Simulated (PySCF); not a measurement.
# CH10GeO2Si2: magnetic properties

Wanted: magnetic properties for CH10GeO2Si2 (`CO[SiH2][SiH2][O][GeH3]`).

Computed with PySCF 2.14.0 and routines of our own; the level stands in each step. Atoms count from 0.

## 1. The system as given

16 atoms, charge 0, multiplicity 1; geometry from: GFN2-xTB.

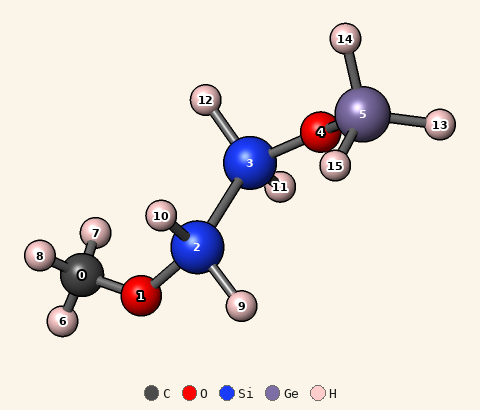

The starting geometry (carbon dark grey, oxygen red, silicon blue, germanium purple, hydrogen pink).

## 2. Magnetic properties: GIAO KT3/pcSseg-1

What the job is given:

```
{"job": {"kind": "mag", "xc": "KT3", "basis": "pcSseg-1", "isotopologues": 2}, "charge": 0, "multiplicity": 1}
C     -3.187500    -0.188016     0.552783
O     -2.123247    -1.073507     0.678276
Si    -0.543581    -0.765696     0.922098
Si     0.305374     0.595459    -0.726649
O      1.937946     0.520563    -0.683635
Ge     3.355209     0.269663     0.262061
H     -4.066987    -0.755847     0.245603
H     -2.976792     0.582254    -0.194833
H     -3.396259     0.299273     1.508740
H     -0.100721    -2.161295     0.957094
H     -0.348080    -0.202052     2.279518
H      0.030152     0.226237    -2.123821
H     -0.033642     2.029280    -0.605444
H      4.325708    -0.359420    -0.687713
H      3.812244     1.620124     0.727182
H      3.002578    -0.628077     1.412297
```

Level: GIAO KT3/pcSseg-1 magnetisability, rotational g tensor and spin-rotation constants, non-relativistic, gas phase.

Started as:

```bash
$ OMP_NUM_THREADS=1 python excited_run.py task.json out
```

This one command runs all jobs of the session in turn.

Standard output:

```text
coarse grid: 60504 points
cycle   1  E = -2865.2977824102  dE = -1.521e-02  |g| = 1.346e+00  |ddm| = 3.674e+00
cycle   2  E = -2863.2623586659  dE =  2.035e+00  |g| = 3.226e+00  |ddm| = 5.618e+00
cycle   3  E = -2865.5680109440  dE = -2.306e+00  |g| = 3.687e-01  |ddm| = 5.138e+00
cycle   4  E = -2865.5821610168  dE = -1.415e-02  |g| = 3.005e-01  |ddm| = 6.350e-01
cycle   5  E = -2865.5963927383  dE = -1.423e-02  |g| = 9.099e-02  |ddm| = 3.218e-01
cycle   6  E = -2865.5978501838  dE = -1.457e-03  |g| = 2.427e-02  |ddm| = 8.828e-02
cycle   7  E = -2865.5979293399  dE = -7.916e-05  |g| = 3.422e-03  |ddm| = 1.733e-02
cycle   8  E = -2865.5979316708  dE = -2.331e-06  |g| = 1.088e-03  |ddm| = 5.093e-03
final grid: 124240 points
cycle   9  E = -2865.5979337579  dE =  3.956e-07  |g| = 1.833e-03  |ddm| = 4.765e-03
cycle  10  E = -2865.5979314251  dE =  2.333e-06  |g| = 3.872e-03  |ddm| = 6.204e-03
cycle  11  E = -2865.5979345417  dE = -3.117e-06  |g| = 4.576e-04  |ddm| = 3.785e-03
cycle  12  E = -2865.5979345955  dE = -5.381e-08  |g| = 3.491e-05  |ddm| = 5.927e-04
cycle  13  E = -2865.5979345959  dE = -3.406e-10  |g| = 8.000e-06  |ddm| = 4.746e-05
converged SCF energy = -2865.5979345959

Magnetisability tensor (1e-30 J/T^2)
    -1493.02       61.65      -85.52
       61.65    -1096.08       37.93
      -85.52       37.93    -1099.38
isotropic -1229.50   principal values   -1521.72  -1107.73  -1059.04
isotropic susceptibility -74.042 1e-6 cm^3/mol

Inertial axes            a          b          c
rot. const./GHz      4.4777     0.5048     0.4665
chi total           -87.358    -70.764    -64.004
chi diamagnetic    -418.158  -2339.444  -2528.975
chi paramagnetic    330.800   2268.680   2464.971
quadrupole/D A        8.063     -5.122     -2.941
g nuclear            0.6296     0.5284     0.5297
g electronic        -0.6959    -0.5380    -0.5403
g total             -0.0663    -0.0096    -0.0106

Spin-rotation constants (kHz, H = +C I.J)
atom  isotope        aa         bb         cc
  6     1H        0.082     -0.053     -0.028
  7     1H       -0.320      0.012     -0.052
  8     1H       -0.402     -0.041      0.009
  9     1H       -0.412     -0.011     -0.001
 10     1H       -0.383     -0.022      0.008
 11     1H       -0.401     -0.009      0.001
 12     1H       -0.397     -0.017      0.009
 13     1H       -0.164     -0.044     -0.004
 14     1H       -0.283     -0.042      0.007
 15     1H       -0.285      0.010     -0.043
  0    13C*       0.878      0.100      0.097
  1    17O*      -0.460     -0.016     -0.006
  2   29Si*      -2.146     -0.315     -0.296
  3   29Si*      -2.145     -0.317     -0.299
  4    17O*      -0.491     -0.005      0.013
  5   73Ge*      -1.220     -0.144     -0.144
* in the singly substituted isotopologue

Isotopologues: g along a, b, c
2H    at 6,7,8,9,10,11,    -0.0526    -0.0087    -0.0096
13C   at 0                 -0.0662    -0.0094    -0.0104
```

It took 69 s on 1 thread of Arm Neoverse N1, shared host; peak memory 0.73 GiB.

Key values:

```csv
quantity,value
magnetisability,-1230·10⁻³⁰ J/T²
molar susceptibility,-74.0·10⁻⁶ cm³/mol
"rotational g (a, b, c)","-0.0663, -0.0096, -0.0106"
```

## 3. Magnetic properties: GIAO wB97X/6-31G

Settings changed since step 2:

```diff
@@ -1,2 +1,2 @@
-{"job": {"kind": "mag", "xc": "KT3", "basis": "pcSseg-1", "isotopologues": 2}, "charge": 0, "multiplicity": 1}
+{"job": {"kind": "mag", "xc": "wB97X", "basis": "6-31G"}, "charge": 0, "multiplicity": 1}
 C     -3.187500    -0.188016     0.552783
```

Method: GIAO wB97X/6-31G magnetisability, rotational g tensor and spin-rotation constants, non-relativistic, gas phase.

Standard output:

```text
coarse grid: 60504 points
cycle   1  E = -2849.8331526321  dE =  1.586e-01  |g| = 9.753e-01  |ddm| = 3.541e+00
cycle   2  E = -2849.7684022279  dE =  6.475e-02  |g| = 1.196e+00  |ddm| = 1.822e+00
cycle   3  E = -2850.0322717409  dE = -2.639e-01  |g| = 5.072e-02  |ddm| = 9.821e-01
cycle   4  E = -2850.0328213126  dE = -5.496e-04  |g| = 4.262e-02  |ddm| = 1.052e-01
cycle   5  E = -2850.0331665049  dE = -3.452e-04  |g| = 6.681e-03  |ddm| = 3.830e-02
cycle   6  E = -2850.0331792415  dE = -1.274e-05  |g| = 1.350e-03  |ddm| = 1.136e-02
cycle   7  E = -2850.0331798397  dE = -5.982e-07  |g| = 4.976e-04  |ddm| = 2.773e-03
final grid: 124240 points
cycle   8  E = -2850.0329026169  dE = -3.359e-07  |g| = 6.688e-04  |ddm| = 2.260e-03
cycle   9  E = -2850.0329026445  dE = -2.765e-08  |g| = 5.771e-04  |ddm| = 8.256e-04
cycle  10  E = -2850.0329026844  dE = -3.988e-08  |g| = 7.089e-05  |ddm| = 3.423e-04
cycle  11  E = -2850.0329026857  dE = -1.263e-09  |g| = 3.060e-05  |ddm| = 9.244e-05
cycle  12  E = -2850.0329026861  dE = -3.579e-10  |g| = 6.745e-06  |ddm| = 6.389e-05
converged SCF energy = -2850.0329026861

Magnetisability tensor (1e-30 J/T^2)
    -1691.57       62.24     -106.37
       62.24    -1212.77       45.01
     -106.37       45.01    -1229.53
isotropic -1377.95   principal values   -1724.61  -1235.03  -1174.23
isotropic susceptibility -82.982 1e-6 cm^3/mol

Inertial axes            a          b          c
rot. const./GHz      4.4777     0.5048     0.4665
chi total           -98.987    -79.125    -70.836
chi diamagnetic    -419.318  -2341.625  -2531.307
chi paramagnetic    320.331   2262.500   2460.471
quadrupole/D A        6.821     -4.630     -2.192
g nuclear            0.6296     0.5284     0.5297
g electronic        -0.6738    -0.5365    -0.5393
g total             -0.0442    -0.0081    -0.0096

Spin-rotation constants (kHz, H = +C I.J)
atom  isotope        aa         bb         cc
  6     1H        0.032     -0.055     -0.031
  7     1H       -0.380      0.005     -0.057
  8     1H       -0.441     -0.046      0.004
  9     1H       -0.469     -0.015     -0.005
 10     1H       -0.447     -0.027      0.001
 11     1H       -0.459     -0.014     -0.004
 12     1H       -0.457     -0.022      0.002
 13     1H       -0.212     -0.048     -0.006
 14     1H       -0.330     -0.046      0.004
 15     1H       -0.342      0.005     -0.047
  0    13C*       0.727      0.080      0.080
  1    17O*      -0.361      0.006      0.011
  2   29Si*      -1.770     -0.283     -0.270
  3   29Si*      -1.766     -0.279     -0.270
  4    17O*      -0.404      0.019      0.033
  5   73Ge*      -0.916     -0.110     -0.112
* in the singly substituted isotopologue
```

Wall time 45 s (1 thread of Arm Neoverse N1, shared host); peak memory 0.85 GiB.

In short:

```csv
quantity,value
magnetisability,-1378·10⁻³⁰ J/T²
molar susceptibility,-83.0·10⁻⁶ cm³/mol
"rotational g (a, b, c)","-0.0442, -0.0081, -0.0096"
```

## 4. Magnetic properties: GIAO wB97X/pcseg-1

Settings changed since step 3:

```diff
@@ -1,2 +1,2 @@
-{"job": {"kind": "mag", "xc": "wB97X", "basis": "6-31G"}, "charge": 0, "multiplicity": 1}
+{"job": {"kind": "mag", "xc": "wB97X", "basis": "pcseg-1", "scf": {"aux": "def2-universal-jkfit"}}, "charge": 0, "multiplicity": 1}
 C     -3.187500    -0.188016     0.552783
```

With the program's defaults for keys left out, this is: GIAO wB97X/pcseg-1 magnetisability, rotational g tensor and spin-rotation constants, non-relativistic, gas phase.

Standard output:

```text
final grid: 124240 points
cycle   1  E = -2850.1123182844  dE = -5.457e-02  |g| = 9.315e-01  |ddm| = 3.891e+00
cycle   2  E = -2850.0596802423  dE =  5.264e-02  |g| = 1.124e+00  |ddm| = 1.580e+00
cycle   3  E = -2850.2888344919  dE = -2.292e-01  |g| = 6.458e-02  |ddm| = 8.674e-01
cycle   4  E = -2850.2897474954  dE = -9.130e-04  |g| = 3.752e-02  |ddm| = 1.111e-01
cycle   5  E = -2850.2900103492  dE = -2.629e-04  |g| = 1.247e-02  |ddm| = 3.951e-02
cycle   6  E = -2850.2900421638  dE = -3.181e-05  |g| = 1.445e-03  |ddm| = 1.367e-02
cycle   7  E = -2850.2900430891  dE = -9.253e-07  |g| = 4.738e-04  |ddm| = 4.174e-03
cycle   8  E = -2850.2900431771  dE = -8.796e-08  |g| = 1.322e-04  |ddm| = 1.031e-03
cycle   9  E = -2850.2900431864  dE = -9.381e-09  |g| = 2.518e-05  |ddm| = 4.149e-04
cycle  10  E = -2850.2900431869  dE = -5.084e-10  |g| = 7.144e-06  |ddm| = 9.717e-05
converged SCF energy = -2850.2900431869

Magnetisability tensor (1e-30 J/T^2)
    -1568.98       65.73      -92.15
       65.73    -1159.24       35.34
      -92.15       35.34    -1163.44
isotropic -1297.22   principal values   -1600.62  -1165.98  -1125.05
isotropic susceptibility -78.120 1e-6 cm^3/mol

Inertial axes            a          b          c
rot. const./GHz      4.4777     0.5048     0.4665
chi total           -91.772    -74.615    -67.974
chi diamagnetic    -419.109  -2340.490  -2530.179
chi paramagnetic    327.337   2265.875   2462.205
quadrupole/D A        7.865     -5.158     -2.708
g nuclear            0.6296     0.5284     0.5297
g electronic        -0.6886    -0.5373    -0.5397
g total             -0.0590    -0.0089    -0.0100

Spin-rotation constants (kHz, H = +C I.J)
atom  isotope        aa         bb         cc
  6     1H        0.067     -0.053     -0.029
  7     1H       -0.339      0.011     -0.054
  8     1H       -0.414     -0.043      0.008
  9     1H       -0.427     -0.012     -0.002
 10     1H       -0.402     -0.024      0.005
 11     1H       -0.416     -0.011     -0.001
 12     1H       -0.414     -0.018      0.006
 13     1H       -0.177     -0.046     -0.005
 14     1H       -0.296     -0.044      0.005
 15     1H       -0.308      0.009     -0.045
  0    13C*       0.775      0.087      0.085
  1    17O*      -0.332     -0.008     -0.000
  2   29Si*      -2.220     -0.325     -0.306
  3   29Si*      -2.223     -0.327     -0.309
  4    17O*      -0.382     -0.003      0.016
  5   73Ge*      -1.109     -0.131     -0.131
* in the singly substituted isotopologue
```

It took 67 s on 1 thread of Arm Neoverse N1, shared host; peak memory 0.83 GiB.

Key values:

```csv
quantity,value
magnetisability,-1297·10⁻³⁰ J/T²
molar susceptibility,-78.1·10⁻⁶ cm³/mol
"rotational g (a, b, c)","-0.0590, -0.0089, -0.0100"
```

## 5. The levels compared

```csv
level,ξ (10⁻³⁰ J/T²),g(a),g(b),gap (eV),functions,time
GIAO KT3/pcSseg-1,-1230,-0.0663,-0.0096,4.43,190,69 s
GIAO wB97X/6-31G,-1378,-0.0442,-0.0081,10.52,100,45 s
GIAO wB97X/pcseg-1,-1297,-0.0590,-0.0089,10.73,155,67 s
```

## 6. What came out

| quantity | value |
| --- | --- |
| magnetisability (step 2, GIAO KT3/pcSseg-1) | -1230·10⁻³⁰ J/T² |
| molar susceptibility (step 2, GIAO KT3/pcSseg-1) | -74.0·10⁻⁶ cm³/mol |
| rotational g (a, b, c) (step 2, GIAO KT3/pcSseg-1) | -0.0663, -0.0096, -0.0106 |
| magnetisability over the levels | -1378 to -1230·10⁻³⁰ J/T² |

**Reading.** Steps that list no spin-orbit terms leave them out, which matters at and beside the heavy atoms. The magnetisability spreads by 11.4 % over 3 levels, from GIAO wB97X/6-31G (45 s) to GIAO KT3/pcSseg-1 (69 s); the runs took 45 s to 69 s. Vibrational averaging and real surroundings are missing from these values.
